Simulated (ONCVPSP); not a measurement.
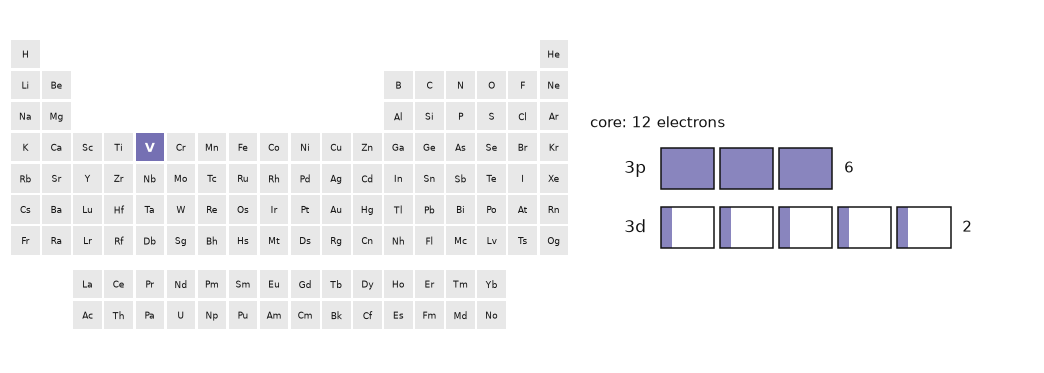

Fig. 1: Left, the place of vanadium in the periodic table; right, the valence shells of the reference configuration: a box for each of the 2l + 1 orbitals, shaded by the share of the shell that is filled, with the electron count at the right.

# Pseudopotential generation for V

Vanadium (V, Z = 23), core [Ne] 3s2, reference valence 3p6 3d2 (an ion of charge +3), valence charge 11. Level asked for: ONCV potential, LDA (Perdew-Zunger), scalar-relativistic, made with ONCVPSP 4.0.1.

### The input
```
# ATOM AND REFERENCE CONFIGURATION
# atsym  z   nc   nv     iexc    psfile
  V 23.00    4    2        3      upf
#
#   n    l    f
    1    0    2.00
    2    0    2.00
    2    1    6.00
    3    0    2.00
    3    1    6.00
    3    2    2.00
#
# PSEUDOPOTENTIAL AND OPTIMIZATION
# lmax
    2
#
#   l,   rc,      ep,       ncon, nbas, qcut
    0    1.30    0.08    5    8    4.40
    1    1.25    0.00    5    9    9.50
    2    1.30    0.00    4    8   12.40
#
# LOCAL POTENTIAL
# lloc, lpopt,  rc(5),   dvloc0
    4    5    0.80    0.00
#
# VANDERBILT-KLEINMAN-BYLANDER PROJECTORs
# l, nproj, debl
    0    2    3.30
    1    2    3.60
    2    2    1.80
#
# MODEL CORE CHARGE
# icmod, fcfact, rcfact
    0    0.00    0.00
#
# LOG DERIVATIVE ANALYSIS
# epsh1, epsh2, depsh
   -4.00    5.00    0.02
#
# OUTPUT GRID
# rlmax, drl
    6.00    0.01
#
# TEST CONFIGURATIONS
# ncnf
    4
# nvcnf
#   n    l    f
    3
    3    1    6.00
    3    2    3.00
    4    0    2.00
#
    3
    3    1    6.00
    3    2    3.00
    4    0    1.00
#
    2
    3    1    6.00
    3    2    3.00
#
    4
    3    1    6.00
    3    2    2.00
    4    0    2.00
    4    1    1.00
#
```

Hardware: 1 CPU thread, shared host.

Run as:
```bash
oncvpsp.x < V.dat > V.out
```

### Log (extracts)
```
ONCVPSP  (Optimized Norm-Conservinng Vanderbilt PSeudopotential)
scalar-relativistic version 4.0.1

#   n    l    f        energy (Ha)
    1    0    2.00    -1.9792660E+02
    2    0    2.00    -2.3377364E+01
    2    1    6.00    -1.9765396E+01
    3    0    2.00    -3.8013996E+00
    3    1    6.00    -2.8394707E+00
    3    2    2.00    -1.3675347E+00

Reference configufation results
  iterations    23
  all-electron total energy (Ha)   -9.45160409D+02

Begin loop to  construct optimized pseudo wave functions
and semi-local pseudopoentials for all angular momenta

   Wellstate for l =  0  n =  6
     eigenvalue =   0.0800
     asymptotic potential =   0.5800
     half-point radius =  6.3562

   Wellstate for l =  0  n =  7
     eigenvalue =   3.3800
     asymptotic potential =   3.8800
     half-point radius =  3.2591

Calculating optimized projector #   1

 for l=   0

    Fraction of norm inside rc  0.018524
    Optimizing pswf for qcut=   4.40 a_B^-1,  ecut=   9.70 Ha

optimize: ERROR ps0norm > uunorm, code will stop
```

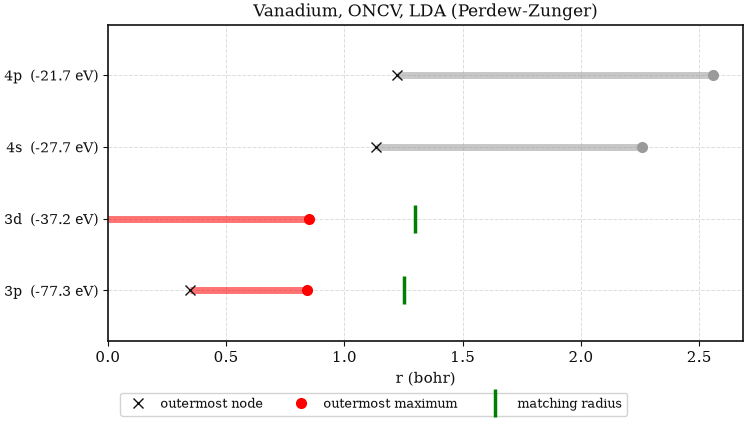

Fig. 2: Outer shells of the all-electron reference atom: each bar runs from the outermost node (or the nucleus) to the outermost maximum of u(r); the tick is the radius chosen for the pseudo-wave. Shells without a tick have no pseudo-wave of their own. Levels, nodes and maxima are from ld1.x, scalar-relativistic.

- Radii against the shells: 3p: 1.25 bohr, outside the maximum; 3d: 1.30 bohr, outside the maximum.

### Outcome

```tsv
quantity	value
outcome	ended with an error
```

### What went wrong

The generator stopped with the message “optimize: ERROR ps0norm > uunorm, code will stop”. In words: the continuity conditions at rc already need more norm inside rc than the all-electron wave has, so norm conservation cannot be met. It was at work on the s channel when it stopped.

Time and hardware: the ONCVPSP run behind this lasted 0.4 s of wall time on one thread (processor not recorded).
